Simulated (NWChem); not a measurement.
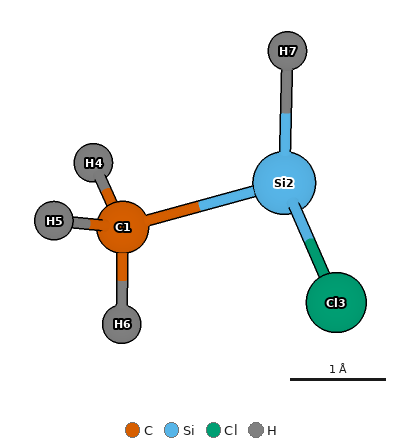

**Figure 1.** The input geometry (ball-and-stick view, seen at a tilt; atoms are numbered from 1 in the order of the input). Bond lengths as drawn: Cl–Si 2.06 Å, C–H 1.09 Å, C–Si 1.87 Å and H–Si 1.49 Å.

# GW calculation, with input and output: CH₄ClSi

- system: CH₄ClSi, multiplicity 2
- method: G0W0 (KT2 (NWChem form))/MIDI!, UKS (NWChem 7.3.0)

The geometry comes from this level: PBE0-D4/def2-TZVP.

## The program's output
```
Northwest Computational Chemistry Package (NWChem) 7.3.0
             --------------------------------------------------------

           Job information
           ---------------

    nwchem branch   = 7.3.0
    use scalapack   = T
    input           = test.nw
    prefix          = test.
    data base       = ./test.db
    status          = startup
    nproc           =        1

           Memory information
           ------------------

    heap     =     28835838 doubles =      220.0 Mbytes
    stack    =    115343355 doubles =      880.0 Mbytes
    global   =    144179200 doubles =     1100.0 Mbytes (distinct from heap & stack)
    total    =    288358393 doubles =     2200.0 Mbytes
    verify   = yes
    hardfail = no

           Directory information
           ---------------------

  0 permanent = .
  0 scratch   = .

                                NWChem Input Module
                                -------------------

 Scaling coordinates for geometry "geometry" by  1.889725989
 (inverse scale =  0.529177249)

                             Geometry "geometry" -> ""
                             -------------------------

 Output coordinates in angstroms (scale by  1.889725989 to convert to a.u.)

  No.       Tag          Charge          X              Y              Z
 ---- ---------------- ---------- -------------- -------------- --------------
    1 C                    6.0000    -0.63680000     0.46330000    -0.32900000
    2 Si                  14.0000     1.00380000    -0.39330000    -0.08760000
    3 Cl                  17.0000     0.68520000    -2.30290000     0.62760000
    4 H                    1.0000    -0.47530000     1.48450000    -0.68280000
    5 H                    1.0000    -1.18200000     0.50300000     0.61840000
    6 H                    1.0000    -1.24920000    -0.06660000    -1.06030000
    7 H                    1.0000     1.85440000     0.31210000     0.91370000

      Atomic Mass
      -----------

      C                 12.000000
      Si                27.976930
      Cl                34.968850
      H                  1.007825

 Effective nuclear repulsion energy (a.u.)     137.4512872588

            Nuclear Dipole moment (a.u.)
            ----------------------------
        X                 Y               Z
 ---------------- ---------------- ----------------
    39.3605356983   -74.9138404475    13.7152532799

            XYZ format geometry
            -------------------
     7
 geometry
 C                    -0.63680000     0.46330000    -0.32900000
 Si                    1.00380000    -0.39330000    -0.08760000
 Cl                    0.68520000    -2.30290000     0.62760000
 H                    -0.47530000     1.48450000    -0.68280000
 H                    -1.18200000     0.50300000     0.61840000
 H                    -1.24920000    -0.06660000    -1.06030000
 H                     1.85440000     0.31210000     0.91370000

 ==============================================================================
                                internuclear distances
 ------------------------------------------------------------------------------
       center one      |      center two      | atomic units |  angstroms
 ------------------------------------------------------------------------------
    2 Si               |   1 C                |     3.52706  |     1.86644
    3 Cl               |   2 Si               |     3.90016  |     2.06388
    4 H                |   1 C                |     2.06500  |     1.09275
    5 H                |   1 C                |     2.06697  |     1.09379
    6 H                |   1 C                |     2.06199  |     1.09116
    7 H                |   2 Si               |     2.81798  |     1.49121
 ------------------------------------------------------------------------------
                         number of included internuclear distances:          6
 ==============================================================================

 ==============================================================================
                                 internuclear angles
 ------------------------------------------------------------------------------
        center 1       |       center 2       |       center 3       |  degrees
 ------------------------------------------------------------------------------
    2 Si               |   1 C                |   4 H                |   109.93
    2 Si               |   1 C                |   5 H                |   110.05
    2 Si               |   1 C                |   6 H                |   110.92
    4 H                |   1 C                |   5 H                |   108.67
    4 H                |   1 C                |   6 H                |   108.65
    5 H                |   1 C                |   6 H                |   108.57
    1 C                |   2 Si               |   3 Cl               |   109.50
    1 C                |   2 Si               |   7 H                |   111.79
    3 Cl               |   2 Si               |   7 H                |   107.04
 ------------------------------------------------------------------------------
                            number of included internuclear angles:          9
 ==============================================================================

 Summary of "ao basis" -> "" (spherical)
 ------------------------------------------------------------------------------
       Tag                 Description            Shells   Functions and Types
 ---------------- ------------------------------  ------  ---------------------
 *                           MIDI!                    on all atoms

 Summary of "ri basis" -> "" (spherical)
 ------------------------------------------------------------------------------
       Tag                 Description            Shells   Functions and Types
 ---------------- ------------------------------  ------  ---------------------
 *                    def2-universal-JKFIT            on all atoms

                                 NWChem GW Module
                                 ----------------

                                 NWChem DFT Module
                                 -----------------

                      Basis "ao basis" -> "ao basis" (spherical)
                      -----
  [basis functions not shown]

 Summary of "ao basis" -> "ao basis" (spherical)
 ------------------------------------------------------------------------------
       Tag                 Description            Shells   Functions and Types
 ---------------- ------------------------------  ------  ---------------------
 C                           MIDI!                   5        9   3s2p
 Si                          MIDI!                   8       18   4s3p1d
 Cl                          MIDI!                   8       18   4s3p1d
 H                           MIDI!                   2        2   2s

 Summary of "ao basis" -> "ao basis" (spherical)
 ------------------------------------------------------------------------------
       Tag                 Description            Shells   Functions and Types
 ---------------- ------------------------------  ------  ---------------------
 C                           MIDI!                   5        9   3s2p
 Si                          MIDI!                   8       18   4s3p1d
 Cl                          MIDI!                   8       18   4s3p1d
 H                           MIDI!                   2        2   2s

  Caching 1-el integrals

            General Information
            -------------------
          SCF calculation type: DFT
          Wavefunction type:  spin polarized.
          No. of atoms     :     7
          No. of electrons :    41
           Alpha electrons :    21
            Beta electrons :    20
          Charge           :     0
          Spin multiplicity:     2
          Use of symmetry is: off; symmetry adaption is: off
          Maximum number of iterations: 200
          This is a Direct SCF calculation.
          AO basis - number of functions:    53
                     number of shells:    29
          Convergence on energy requested:  1.00D-06
          Convergence on density requested:  1.00D-05
          Convergence on gradient requested:  5.00D-04

              XC Information
              --------------
                          KT2 Method XC Functional
                        Slater Exchange Functional  1.072 local
                           KT1 gradient correction  1.000 non-local
            Perdew 1991 LDA Correlation Functional  0.577 local

             Grid Information
             ----------------
          Grid used for XC integration:  medium
          Radial quadrature: Mura-Knowles
          Angular quadrature: Lebedev.
          Tag              B.-S. Rad. Rad. Pts. Rad. Cut. Ang. Pts.
          ---              ---------- --------- --------- ---------
          C                   0.70       49          10.0       434
          Si                  1.10       88           8.0       590
          Cl                  1.00       88          11.0       590
          H                   0.35       45          11.0       434
          Grid pruning is: on
          Number of quadrature shells:   405
          Spatial weights used:  Erf1

          Convergence Information
          -----------------------
          Convergence aids based upon iterative change in
          total energy or number of iterations.
          Levelshifting, if invoked, occurs when the
          HOMO/LUMO gap drops below (HL_TOL):  1.00D-02
          DIIS, if invoked, will attempt to extrapolate
          using up to (NFOCK): 10 stored Fock matrices.

                    Damping( 0%)  Levelshifting(0.5)       DIIS
                  --------------- ------------------- ---------------
          dE  on:    start            ASAP                start
          dE off:    2 iters        200 iters           200 iters

      Screening Tolerance Information
      -------------------------------
          Density screening/tol_rho:  1.00D-10
          AO Gaussian exp screening on grid/accAOfunc:  14
          CD Gaussian exp screening on grid/accCDfunc:  20
          XC Gaussian exp screening on grid/accXCfunc:  20
          Schwarz screening/accCoul:  1.00D-08

      Superposition of Atomic Density Guess
      -------------------------------------

 Sum of atomic energies:        -784.06901226

      Non-variational initial energy
      ------------------------------

 Total energy =    -785.172341
 1-e energy   =   -1357.259782
 2-e energy   =     434.636154
 HOMO         =      -0.124128
 LUMO         =       0.104434

   Time after variat. SCF:      0.1
   Time prior to 1st pass:      0.1

 Grid_pts file          = ./test.gridpts.0
 Record size in doubles =  12289        No. of grid_pts per rec  =   3070
 Max. records in memory =     87        Max. recs in file   = *********

           Memory utilization after 1st SCF pass:
           Heap Space remaining (MW):        0.00                  56
          Stack Space remaining (MW):      115.34           115342660

   convergence    iter        energy       DeltaE   RMS-Dens  Diis-err    time
 ---------------- ----- ----------------- --------- --------- ---------  ------
 d= 0,ls=0.0,diis     1   -792.8135690356 -9.30D+02  8.97D-03  4.78D-02     0.5
                                                     6.92D-03  4.06D-02
 d= 0,ls=0.0,diis     2   -792.8033086311  1.03D-02  5.41D-03  5.76D-02     0.8
                                                     5.29D-03  5.96D-02
 d= 0,ls=0.0,diis     3   -792.8455412147 -4.22D-02  1.51D-03  2.77D-03     1.2
                                                     1.27D-03  2.47D-03
 d= 0,ls=0.0,diis     4   -792.8475513558 -2.01D-03  3.52D-04  1.57D-04     1.6
                                                     2.78D-04  1.42D-04
 d= 0,ls=0.0,diis     5   -792.8476320084 -8.07D-05  9.50D-05  3.08D-05     2.0
                                                     9.10D-05  3.31D-05
  Resetting Diis
 d= 0,ls=0.0,diis     6   -792.8476508615 -1.89D-05  3.59D-05  1.21D-06     2.4
                                                     2.81D-05  8.88D-07
 d= 0,ls=0.0,diis     7   -792.8476517315 -8.70D-07  1.43D-05  7.88D-08     2.8
                                                     9.44D-06  6.40D-08
 d= 0,ls=0.0,diis     8   -792.8476517643 -3.28D-08  6.92D-06  4.97D-08     3.2
                                                     5.37D-06  4.95D-08

         Total DFT energy =     -792.847651764294
      One electron energy =    -1359.917577888294
           Coulomb energy =      492.211982202977
    Exchange-Corr. energy =      -62.593343337797
 Nuclear repulsion energy =      137.451287258820

 Numeric. integr. density =       40.999995562437

     Total iterative time =      3.1s

   alpha - beta orbital overlaps
   -----------------------------

   alpha      1      2      3      4      5      6      7      8      9     10
    beta      1      2      3      4      5      7      6      8      9     11
 overlap   1.000  1.000  1.000  1.000  0.997  0.997  1.000  1.000  0.762  0.762

   alpha     11     12     13     14     15     16     17     18     19     20
    beta     10     12     13     14     15     16     17     18     19     20
 overlap   1.000  1.000  1.000  0.995  0.998  0.996  0.997  0.997  0.992  0.998

   alpha     21     22     23     24     25     26     27     28     29     30
    beta     21     22     23     24     25     26     27     28     29     30
 overlap   0.988  0.996  0.964  0.966  0.983  0.990  0.996  0.989  0.972  0.949

   alpha     31     32     33     34     35     36     37     38     39     40
    beta     31     32     33     34     35     36     37     38     39     40
 overlap   0.979  0.938  0.935  0.973  0.984  0.988  0.976  0.991  0.996  0.996

   alpha     41     42     43     44     45     46     47     48     49     50
    beta     41     42     43     44     45     46     47     48     49     50
 overlap   0.991  0.992  0.993  0.989  0.994  0.988  0.996  0.989  0.999  0.999

   alpha     51     52     53
    beta     51     52     53
 overlap   1.000  1.000  1.000

     --------------------------
     Expectation value of S2:
     --------------------------
      <S2> =      0.7517 (Exact =     0.7500)

 center of mass
 --------------
 x =   1.03706593 y =  -2.00328453 z =   0.36692906

 moments of inertia (a.u.)
 ------------------
         433.238232586282          87.352367643942         -33.242648839965
          87.352367643942         169.631505403566         126.767959148988
         -33.242648839965         126.767959148988         494.743250897854

     Multipole analysis of the density
     ---------------------------------

     L   x y z        total         alpha         beta         nuclear
     -   - - -        -----         -----         ----         -------
     0   0 0 0     -0.000000    -21.000000    -20.000000     41.000000

     1   1 0 0     -0.273485    -20.963724    -18.670297     39.360536
     1   0 1 0      0.766910     38.322350     37.358400    -74.913840
     1   0 0 1     -0.242611     -6.545212     -7.412652     13.715253

     2   2 0 0    -25.117150    -72.119086    -64.213525    111.215461
     2   1 1 0      0.922068     63.643530     61.410785   -124.132247
     2   1 0 1     -0.164411    -16.449579    -19.243339     35.528507
     2   0 2 0    -27.743282   -187.441312   -183.727597    343.425627
     2   0 1 1      0.674156     45.298366     45.899025    -90.523236
     2   0 0 2    -25.162494    -32.842815    -28.960894     36.641215

                             ***********************
                             ***        GW       ***
                             ***********************

                      Basis "ri basis" -> "ri basis" (spherical)
                      -----
  [basis functions not shown]

 Summary of "ri basis" -> "ri basis" (spherical)
 ------------------------------------------------------------------------------
       Tag                 Description            Shells   Functions and Types
 ---------------- ------------------------------  ------  ---------------------
 C                    def2-universal-JKFIT          25       75   10s8p5d1f1g
 Si                   def2-universal-JKFIT          38      128   13s11p9d4f1g
 Cl                   def2-universal-JKFIT          38      128   13s11p9d4f1g
 H                    def2-universal-JKFIT           6       18   2s2p2d

                 Memory Information
                 ------------------
          Available GA per process is          1100.0 MBs
          Available stack per process is        880.0 MBs
          Available heap per process is           0.0 MBs

          Peak memory in Initialization
              Peak GA per process is                  8.2 MBs
              Peak stack per process is               0.0 MBs
              Peak heap per process is                8.6 MBs
              Memory not in MA per process            0.0 MBs

          Peak memory in AFF Calculation
              Peak GA per process is                 24.5 MBs
              Peak stack per process is              13.5 MBs
              Peak heap per process is                0.0 MBs
              Memory not in MA per process           13.5 MBs

          Computing 2-center integrals
          Computing Inverse Cholesky factor
          Computing 3-center integrals
          Computing V_xc ...

 Grid_pts file          = ./test.gridpts.0
 Record size in doubles =  12289        No. of grid_pts per rec  =   3070
 Max. records in memory =     87        Max. recs in file   = *********

          Computing Sigma_x
          Computing RPA polarizability
          Solving quasiparticle equations

                  Alpha Orbitals
          State     Energy (eV)     Error (eV)
          -----------------------------------
@GW        21         -7.499           0.002
@GW        22          3.612           0.002

                   Beta Orbitals
          State     Energy (eV)     Error (eV)
          -----------------------------------
@GW        20        -10.013           0.002
@GW        21         -0.077           0.002

   Applying  -2.4586 eV scissor-shift to rest of particle states

   Applying   3.8660 eV scissor-shift to rest of hole states

   Applying  -2.5945 eV scissor-shift to rest of particle states

   Applying   3.1666 eV scissor-shift to rest of hole states

     GW Timing Statistics
   ------------------------
   Init.   :          0.0s
     ERIs  :          0.2s
     Distr.:          0.0s
     Vxc   :          0.4s
   Sigma_x :          0.0s
   RPA     :          0.6s
   Wmn     :          0.0s
   Sigma_c :          0.0s
   GW total:          1.2s

 Task  times  cpu:        4.3s     wall:        4.3s
 Total times  cpu:        4.4s     wall:        4.4s
```

This output came from the following input.

## Input
```
start test
memory stack 880 mb heap 220 mb global 1100 mb

geometry units angstroms noautosym nocenter noautoz
load test.xyz
end

basis spherical bse
* library "MIDI!"
end

basis "ri basis" spherical bse
* library def2-universal-JKFIT
end

dft
xc kt2
mult 2
grid medium
direct
maxiter 200
noprint "final vectors analysis"
end

gw
method analytic
states alpha occ 1 vir 1
states beta occ 1 vir 1
end

task dft gw
```

## File test.xyz
```
7

C     -0.636800     0.463300    -0.329000
Si     1.003800    -0.393300    -0.087600
Cl     0.685200    -2.302900     0.627600
H     -0.475300     1.484500    -0.682800
H     -1.182000     0.503000     0.618400
H     -1.249200    -0.066600    -1.060300
H      1.854400     0.312100     0.913700
```

Launch command:
```bash
nwchem test.nw > test.out
```

## Summary

| quantity | value |
| --- | --- |
| outcome | converged |
| total energy | −792.847652 hartree |
| basis functions | 53 |
| ⟨S²⟩ | 0.752 |
| dipole moment | 2.16 D |
| hardware | 1 thread of Intel Xeon (Granite Rapids), 16 GiB of memory available, shared host |
| wall time | 5.1 s |
| peak memory | 0.17 GiB |
